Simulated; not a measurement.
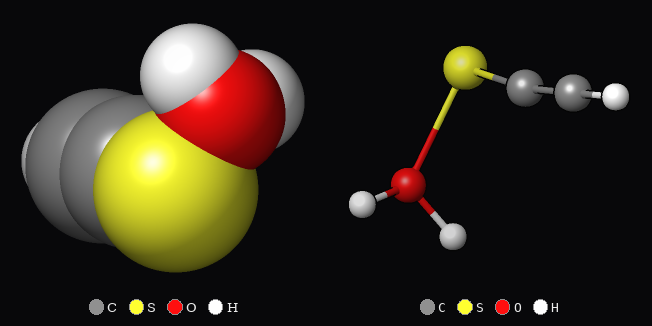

Both panels show the same species.

State: charge +1, singlet. The computed structure is the end point of a PBE0-D4/def2-TZVP optimisation. No frequency run is at hand to confirm it as a minimum.

Count the atoms of each element.

C2H3OS(+), 7 atoms: 2 carbon, 3 hydrogen, 1 oxygen and 1 sulfur.

Give the symmetry (Schoenflies symbol).

Cs.

Count the bonded pairs by element.

2 O–H, 1 C–C, 1 C–S, 1 C–H, 1 O–S. Sticks follow a distance rule.

Time and hardware: the PBE0-D4/def2-TZVP run behind this (7 atoms in its input) took 47 s on 2 threads of Intel Xeon Platinum 8175M. The host was shared with other jobs. The program was a development build.
